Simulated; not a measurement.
# 5-layer 1T-MgBr2 (AA) in a perpendicular field, part 3 of 3

Aim: how the 5-layer 1T-MgBr2 (AA) screens a field along its normal, and what the field does to its bands. A positive field points along +c.

Plane-wave DFT, PBE-D3(BJ), built-in PAW.

So far, gap along the path (eV): step 3 (single point, field 0, start network) 4.50; step 4 (field 0.1 V/Å) 3.98; step 5 (field -0.1 V/Å) 3.98; step 6 (field 0.2 V/Å) 3.23.

### 7. Atoms held, field 0.3 V/Å

The input, input.yaml:

```yaml
crystal:
  lattice:
    - [3.8203897352, 0.0, 0.0]
    - [-1.9101948676, 3.308554563, 0.0]
    - [0.0, 0.0, 46.1737625644]
  atoms:
    - { symbol: Br, position: [0.6666666667, 0.3333333333, 0.1949158895] }
    - { symbol: Mg, position: [0.0, 0.0, 0.227772417] }
    - { symbol: Br, position: [0.3333333333, 0.6666666667, 0.2605299436] }
    - { symbol: Br, position: [0.6666666667, 0.3333333333, 0.3312662943] }
    - { symbol: Mg, position: [0.0, 0.0, 0.3639963563] }
    - { symbol: Br, position: [0.3333333333, 0.6666666667, 0.396724042] }
    - { symbol: Br, position: [0.6666666667, 0.3333333333, 0.4672744223] }
    - { symbol: Mg, position: [0.0, 0.0, 0.5] }
    - { symbol: Br, position: [0.3333333333, 0.6666666667, 0.5327255777] }
    - { symbol: Br, position: [0.6666666667, 0.3333333333, 0.603275958] }
    - { symbol: Mg, position: [0.0, 0.0, 0.6360036437] }
    - { symbol: Br, position: [0.3333333333, 0.6666666667, 0.6687337057] }
    - { symbol: Br, position: [0.6666666667, 0.3333333333, 0.7394700564] }
    - { symbol: Mg, position: [0.0, 0.0, 0.772227583] }
    - { symbol: Br, position: [0.3333333333, 0.6666666667, 0.8050841105] }
kpoints:
  mp_grid: { grid: [12, 12, 1] }
  band_path:
    path: [[0, 0, 0], [0.5, 0, 0], [0.33333333, 0.33333333, 0], [0, 0, 0]]
    npoints: 16
hamiltonian:
  xc: pbe
  dispersion: d3bj
scf:
  occupations: { method: fermi_dirac, width: 0.02585 }
  convergence: { dr2_threshold: 1.0e-10 }
efield:
  axis: 3
  dipole_correction: true
  ramp_position: 0.97
  ramp_width: 0.06
  amplitude: 0.3
output:
  write_potential: true
  write_density: true
  volumetric_format: npy
```

Command:

```console
dft run input.yaml --threads 4 --pin off --max-ram 16384MiB --backend cpu --events-out ev --progress --plain --runs-dir out
```

Numbers of over 12 decimals in the logs are rounded to 6 here.

The log of the run:

```text
[...]
Crystal: 15 atoms, lattice volume = 583.635 Å³
Basis set: ecut = 420 eV, 11399 PW (Γ)
Bands: 75, of which v1, the nominal top of the filled ones, is band 60 counted from 1 (59 counted from 0)
Symmetry: 6 space group operations
k-points: 19 of 144 (time reversal used)
[...]
k-point 0: bands = [... 56 lower, 0.2545, 0.2577, 0.6383, 0.6383, 3.0744, 3.8628, 4.3163, 4.4401, ... 11 higher]
  k-point 1: bands = [... 56 lower, 0.1917, 0.2847, 0.4451, 0.6128, 3.3507, 4.1239, 4.4679, 4.6895, ... 11 higher]
  k-point 2: bands = [... 56 lower, -0.0528, 0.0392, 0.3291, 0.5352, 3.9297, 4.6185, 4.7798, 5.2377, ... 11 higher]
  k-point 18: bands = [... 56 lower, -0.7111, -0.5993, -0.0837, 0.0306, 4.5567, 5.1957, 5.7872, 6.1704, ... 11 higher]
[key lines of the parts left out:]
SCF converged after 11 iterations
Free energy (F): -37477.039357 eV
Fermi energy:    1.875548 eV
Dipole field:    D = 0.140920 V/Å  (p = 0.454520 e·Å, saw-weighted, corrected)
```

Elapsed: 79 s, on 4 threads of Arm Neoverse V1, shared host; peak memory 1.9 GiB; 5.2 min of CPU time.

The dipole is 0.455 e·Å, and the gap 2.436 eV.

### 8. Response, atoms held

This step: plane-wave DFT, PBE-D3(BJ), built-in PAW; response to a field along the normal, atoms held.

The dipoles give the slope, and the difference of two potentials shows where the field is screened.

This step gave:

```yaml
equivalent_conductor_thickness_p_eps_0ae: 21.68 Å
distance_between_the_outer_atoms: 28.17 Å
```

Dipole of the cell against applied field:

```
applied field (V/Å)  dipole of the cell (e·Å)
             -0.100                    -0.151
              0.000                   -8.8e-7
              0.100                     0.151
              0.200                     0.303
              0.300                     0.455
```

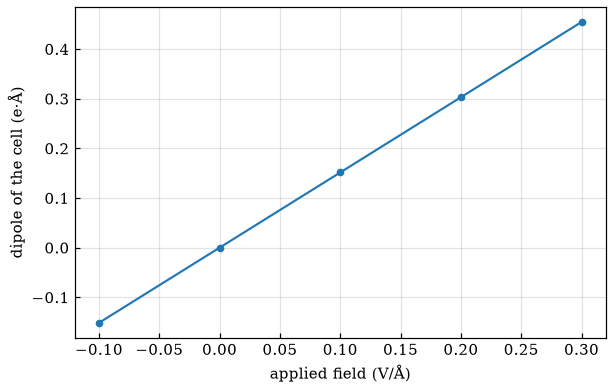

Dipole of the cell, plotted against applied field.

The local field over applied field oscillates, so the rows of the table below give means over windows of 6.2 Å about each position, cut where the curve ends. Its maxima inside the range that stand out by 2 % of the span (Å: value): 13.7: 0.451, 19.9: 0.449, 26.3: 0.449, 32.5: 0.451. Its minima: 10.5: 0.219, 16.7: 0.219, 23.1: 0.219, 29.4: 0.219, 35.8: 0.219.

Local field over the applied field, running mean. From the potentials at -0.1 and 0.1 V/Å; running mean over 2.8 Å. Table of local field over applied field by z; means over each step:

```
z (Å)  local field over applied field
 7.14                           0.680
13.34                           0.315
19.54                           0.314
25.74                           0.313
31.94                           0.314
38.14                           0.568
```

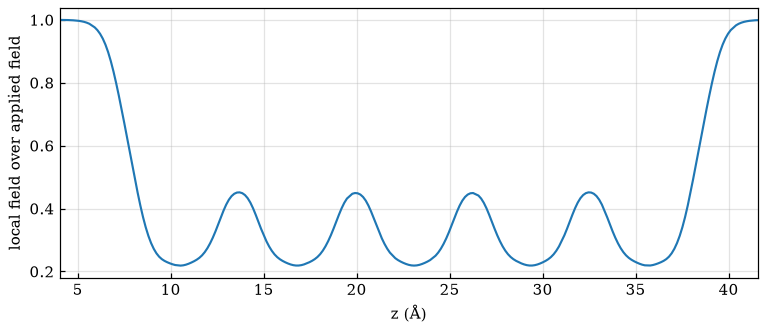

Local field over applied field against z.

The induced electron density oscillates, so the rows of the table below give means over windows of 3.17 Å about each position, cut where the curve ends. Its maxima inside the range that stand out by 2 % of the span (Å: e/Å³ per V/Å): 7.9: 0.00357, 11.1: 0.00228, 14.4: 0.00325, 17.5: 0.00218, 20.6: 0.00321, 23.7: 0.00227, 27.0: 0.00324, 29.9: 0.00223, 33.2: 0.00320, 36.2: 0.00232. Its minima: 10.0: -0.00232, 12.8: -0.00321, 16.3: -0.00223, 19.2: -0.00324, 22.5: -0.00227, 25.5: -0.00321, 28.9: -0.00224, 31.7: -0.00325, 35.1: -0.00228, 38.1: -0.00365.

Electrons, planar mean, per unit field. Induced electron density against z; means over each step:

```
z (Å)  induced electron density (e/Å³ per V/Å)
 5.63                                   2.1e-4
 8.80                                   8.9e-4
11.97                                  -5.6e-4
15.14                                   5.5e-4
18.31                                  -5.6e-4
21.48                                   5.4e-4
24.65                                  -5.4e-4
27.82                                   5.6e-4
30.99                                  -5.5e-4
34.16                                   5.5e-4
37.33                                  -8.5e-4
40.50                                  -2.8e-4
```

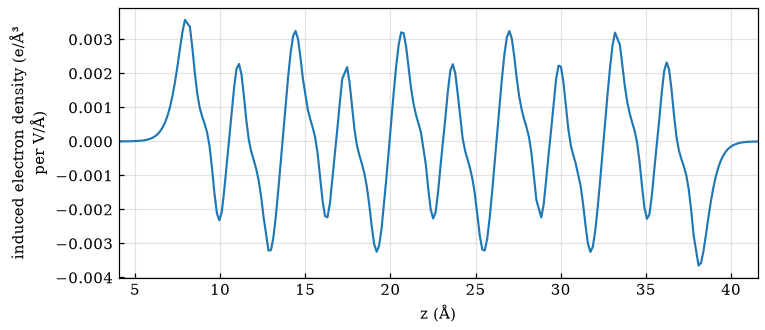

Induced electron density against z.

The smaller of the gaps on the path and on the k-mesh, counted as 0 under 0.03 eV; in a wide-gap layer a fall can come from a state in the tilted vacuum. Table of gap by applied field:

```
applied field (V/Å)  gap (eV)
             -0.100      3.98
              0.000      4.50
              0.100      3.98
              0.200      3.23
              0.300      2.44
```

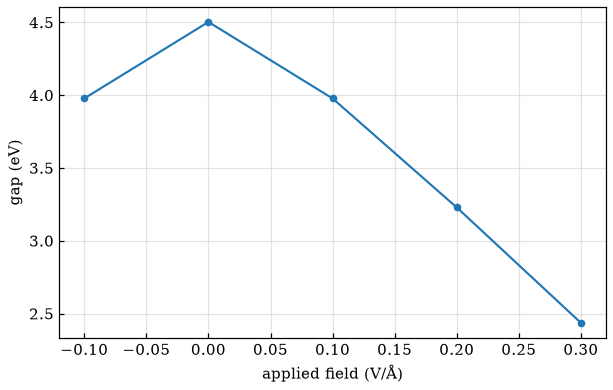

Gap, plotted against applied field.

By hand: between -0.1 and 0.1 V/Å the dipole changes by 0.3029 e·Å, a slope of 1.515 e·Å²/V. A perfect conductor of thickness t has p = ε₀AEt, so t = 180.95 × 1.515 / 12.640 = 21.68 Å (e/ε₀ = 180.95 V·Å, A in Å²).

The induced dipole is that of a conductor 21.68 Å thick.

### 9. What came out

```
gap without field                          : 4.50 eV
ionisation energy, upper face              : 7.26 eV
electron affinity, upper face              : 2.76 eV
equivalent conductor thickness, atoms held : 21.7 Å
```

**Reading.** The induced dipole equals that of a perfect conductor 21.68 Å thick, while the outer atoms lie 28.17 Å apart; an out-of-plane ε follows only once a thickness t is chosen, by 1 − 1/ε = 21.68 Å / t. The gap goes from 4.50 eV to 2.44 eV at 0.3 V/Å. In a field the lowest empty level of a wide-gap layer can be a state in the vacuum, whose place depends on the cell. With the field reversed the gap is 3.98 eV at -0.1 V/Å. Semilocal functionals give gaps that are too small, and excitons are not included. Atoms moved by up to 1.5 Å in the relaxation, so the end structure is to be read from its coordinates and not from the name. Spin-orbit coupling is left out.

[Logs are printed without paths, hosts, clocks, repeated set-up lines and the standing remarks that a program may print on its own settings, such as how far it seeks lower states.]

[Hosts, paths, dates, database ids (printed as entryN), source tags and the programs' standing remarks are cut or masked in the printed files.]

[Maps of the electrostatic potential energy from the program leave out the sawtooth potential of an applied field or a dipole correction, so their vacuum need not be flat; planar profiles and work functions include it.]
